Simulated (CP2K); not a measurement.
# PM6 run of BHCl2 (SMILES [H]B(Cl)Cl)

What is the vertical singlet–triplet gap of BHCl2 at PM6? 

Program for the calculation: CP2K 2026.2.

2 further runs of the same task are left out: 2 set aside as unsound or not needed.

## 1. The molecule

BHCl2 has 4 atoms, charge 0, and is taken as a singlet. SMILES: `[H]B(Cl)Cl`. The coordinates come from a GFN2-xTB relaxation.

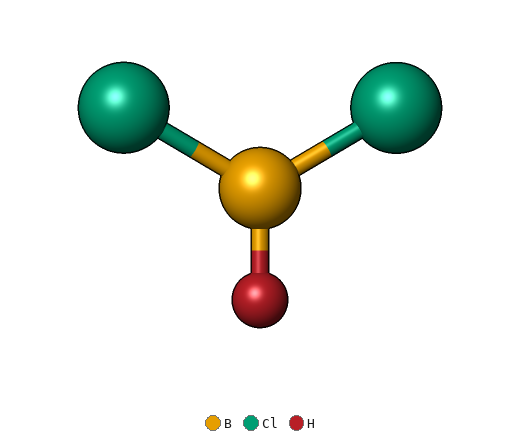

Viewed from a chosen angle; boron amber, chlorine teal, hydrogen red.

## 2. Energy and gradient at PM6

molecule.pdb reads:

```
HETATM    1 B    MOL A   1      -0.067  -0.112   0.001  1.00  0.00           B
HETATM    2 Cl   MOL A   1       1.633  -0.146   0.013  1.00  0.00          CL
HETATM    3 Cl   MOL A   1      -0.894   1.375  -0.017  1.00  0.00          CL
HETATM    4 H    MOL A   1      -0.673  -1.117   0.004  1.00  0.00           H
END
```

calc.inp reads:

```
&FORCE_EVAL
  METHOD QUICKSTEP
  &DFT
    &QS
      METHOD PM6
      EPS_DEFAULT 1.0E-10
      &SE
        &COULOMB
          CUTOFF [angstrom] 50
          RC_RANGE [angstrom] 0
        &END COULOMB
        &EXCHANGE
          CUTOFF [angstrom] 50
          RC_RANGE [angstrom] 0
        &END EXCHANGE
      &END SE
    &END QS
    &POISSON
      PERIODIC NONE
      POISSON_SOLVER ANALYTIC
    &END POISSON
    &SCF
      SCF_GUESS ATOMIC
      EPS_SCF 1.0E-07
      MAX_SCF 100
      ADDED_MOS 4
      &DIAGONALIZATION
        ALGORITHM STANDARD
      &END DIAGONALIZATION
      &MIXING
        METHOD DIRECT_P_MIXING
        ALPHA 0.4
      &END MIXING
    &END SCF
    &PRINT
      &MOMENTS
        PERIODIC F
        REFERENCE COM
        MAX_MOMENT 1
      &END MOMENTS
      &MO ON
        ENERGIES T
        OCCUPATION_NUMBERS T
        NDIGITS 6
        &EACH
          QS_SCF 0
        &END EACH
        ADD_LAST NUMERIC
      &END MO
      &HIRSHFELD OFF
      &END HIRSHFELD
    &END PRINT
  &END DFT
  &SUBSYS
    &CELL
      ABC 12.5 12.5 10
      PERIODIC NONE
    &END CELL
    &TOPOLOGY
      COORD_FILE_NAME molecule.pdb
      COORD_FILE_FORMAT PDB
      CONN_FILE_FORMAT OFF
      &CENTER_COORDINATES
      &END CENTER_COORDINATES
    &END TOPOLOGY
  &END SUBSYS
  &PRINT
    &FORCES ON
    &END FORCES
  &END PRINT
&END FORCE_EVAL

&GLOBAL
  PROJECT calc
  RUN_TYPE ENERGY_FORCE
  PRINT_LEVEL MEDIUM
&END GLOBAL
```

The run is started by

```bash
$ OMP_NUM_THREADS=1 cp2k.psmp -i calc.inp -o calc.out
```

Log:

```text
CP2K| version string:                                       CP2K version 2026.2
[...]
 GLOBAL| Method name                                                        CP2K
[...]
 GLOBAL| Run type                                                   ENERGY_FORCE
[...]
                             - Atoms:                                          4
[...]
                             - Spherical basis functions:                     23
[...]
 Number of electrons:                                                         18
[...]
     1 P_Mix/Diag. 0.40E+00    0.0     0.77536325       -19.2803734554 -1.93E+01
[...]
    19 DIIS/Diag.  0.28E-07    0.0     0.00000006       -21.2999611588 -1.49E-13
  *** SCF run converged in    19 steps ***
  Core-core repulsion energy [eV]:                            593.37028825642915
  Core Hamiltonian energy [eV]:                              -903.94502552798440
  Two-electron integral energy [eV]:                         -538.05336390312755
  Electronic energy [eV]:                                   -1172.97170747954806
  Total energy [eV]:                                         -579.60141922311902
  Atomic reference energy [eV]:                               577.26050942372615
  Heat of formation [kcal/mol]:                               -53.98266667609622
[...]
 SE_DIPOLE| Moment [Debye]          0.37903446       0.64861109      -0.00314142
 SE_DIPOLE| Derivative [a.u.]       0.00000000       0.00000000       0.00000000
 ENERGY| Total FORCE_EVAL ( QS ) energy [hartree]            -21.299961158846777
 FORCES| Atomic forces [hartree/bohr]
 FORCES|   Atom     x               y               z               |f|
 FORCES|      1 -7.96908207E-03 -1.23246708E-02 -1.48366412E-05   1.46766481E-02
 FORCES|      2  2.09223892E-02  2.70138194E-03  1.43015684E-04   2.10965468E-02
 FORCES|      3 -7.14860222E-03  1.93133056E-02 -1.87901443E-04   2.05946982E-02
 FORCES|      4 -5.80470491E-03 -9.69001676E-03  5.97224009E-05   1.12957776E-02
 FORCES| Sum     2.77555756E-16 -2.22044605E-16 -2.16840434E-18
 FORCES| Total atomic force                                       3.55451412E-16
[...]
```

Run time: 0.26 s. Hardware: 1 thread of Arm Neoverse V1, shared host.

## 3. The triplet

molecule.pdb is that of step 2.

run.inp reads:

```
&GLOBAL
 PROJECT_NAME run
 RUN_TYPE ENERGY_FORCE
 PRINT_LEVEL MEDIUM
&END GLOBAL

&FORCE_EVAL
 METHOD QUICKSTEP
 &DFT
  MULTIPLICITY 3
  UKS T
  &QS
   METHOD PM6
   EPS_DEFAULT 1.0E-10
   &SE
    &COULOMB
     CUTOFF [angstrom] 50
     RC_RANGE [angstrom] 0
    &END COULOMB
    &EXCHANGE
     CUTOFF [angstrom] 50
     RC_RANGE [angstrom] 0
    &END EXCHANGE
   &END SE
  &END QS
  &POISSON
   PERIODIC NONE
   POISSON_SOLVER ANALYTIC
  &END POISSON
  &SCF
   SCF_GUESS ATOMIC
   EPS_SCF 1.0E-07
   MAX_SCF 30
   &OT
    MINIMIZER DIIS
    PRECONDITIONER FULL_SINGLE_INVERSE
   &END OT
   &OUTER_SCF
    EPS_SCF 1.0E-07
    MAX_SCF 10
   &END OUTER_SCF
  &END SCF
  &PRINT
   &MOMENTS
    PERIODIC F
    REFERENCE COM
    MAX_MOMENT 1
   &END MOMENTS
   &MO_CUBES
    NLUMO 1
    NHOMO -1
    WRITE_CUBE F
   &END MO_CUBES
   &HIRSHFELD OFF
   &END HIRSHFELD
  &END PRINT
 &END DFT
 &SUBSYS
  &CELL
   ABC 12.5 12.5 10
   PERIODIC NONE
  &END CELL
  &TOPOLOGY
   COORD_FILE_NAME molecule.pdb
   COORD_FILE_FORMAT PDB
   CONN_FILE_FORMAT OFF
   &CENTER_COORDINATES
   &END CENTER_COORDINATES
  &END TOPOLOGY
 &END SUBSYS
 &PRINT
  &FORCES ON
  &END FORCES
 &END PRINT
&END FORCE_EVAL
```

The run is started by

```bash
$ OMP_NUM_THREADS=1 cp2k.psmp run.inp > run.out
```

Log:

```text
CP2K| version string:                                       CP2K version 2026.2
[...]
 GLOBAL| Method name                                                        CP2K
[...]
 GLOBAL| Run type                                                   ENERGY_FORCE
[...]
                             - Atoms:                                          4
[...]
                             - Spherical basis functions:                     23
[...]
 Number of electrons:                                                         10
[...]
     1 OT DIIS     0.80E-01    0.0     0.13195574       -19.5566485094 -1.96E+01
[...]
     8 OT DIIS     0.80E-01    0.0     0.00000009       -21.1591607815 -4.54E-12
  *** SCF run converged in     8 steps ***
  Core-core repulsion energy [eV]:                            593.37028825642915
  Core Hamiltonian energy [eV]:                              -883.74565850134184
  Two-electron integral energy [eV]:                         -570.78935172788601
  Electronic energy [eV]:                                   -1169.14033436528484
  Total energy [eV]:                                         -575.77004610885569
  Atomic reference energy [eV]:                               577.26050942372615
  Heat of formation [kcal/mol]:                                34.37090328746162
[...]
 SE_DIPOLE| Moment [Debye]          1.81060235      -1.16587674       0.02511547
 SE_DIPOLE| Derivative [a.u.]       0.00000000       0.00000000       0.00000000
 *** WARNING in qs_scf_post_se.F:140 :: Printing of MO cube files not ***
 *** implemented for Semi-Empirical method.                           ***
 ENERGY| Total FORCE_EVAL ( QS ) energy [hartree]            -21.159160781532485
 FORCES| Atomic forces [hartree/bohr]
 FORCES|   Atom     x               y               z               |f|
 FORCES|      1  4.98385614E-03  1.87899901E-02 -6.73180263E-05   1.94398323E-02
 FORCES|      2  1.30941919E-02 -5.38304294E-03  1.24800525E-04   1.41580573E-02
 FORCES|      3 -7.95924298E-03  4.90776371E-03 -1.04819288E-04   9.35129299E-03
 FORCES|      4 -1.01188050E-02 -1.83147108E-02  4.73367901E-05   2.09241747E-02
 FORCES| Sum    -1.11022302E-16  2.22044605E-16  5.42101086E-18
 FORCES| Total atomic force                                       2.48312596E-16
[...]
```

It took 1.6 s on 1 thread of Arm Neoverse V1, shared host.

## 4. Results

At PM6:

```
                                          quantity           value
                             singlet: total energy    -21.29996 Eh
                            singlet: dipole moment          0.75 D
                              singlet: HOMO energy       -10.97 eV
                              singlet: LUMO energy        -0.53 eV
                            singlet: HOMO–LUMO gap        10.43 eV
singlet: heat of formation at this unrelaxed shape  -54.0 kcal/mol
                 singlet: largest force on an atom      1.085 eV/Å
                             triplet: total energy    -21.15916 Eh
                            triplet: dipole moment          2.15 D
triplet: heat of formation at this unrelaxed shape   34.4 kcal/mol
                 triplet: largest force on an atom      1.076 eV/Å
  vertical energy of the triplet above the singlet        3.831 eV
```

What this shows: At this shape the triplet lies 3.83 eV (370 kJ/mol) above the singlet. The largest force (singlet) is 1.08 eV/Å: the shape isn't a stationary point for this species at this level.
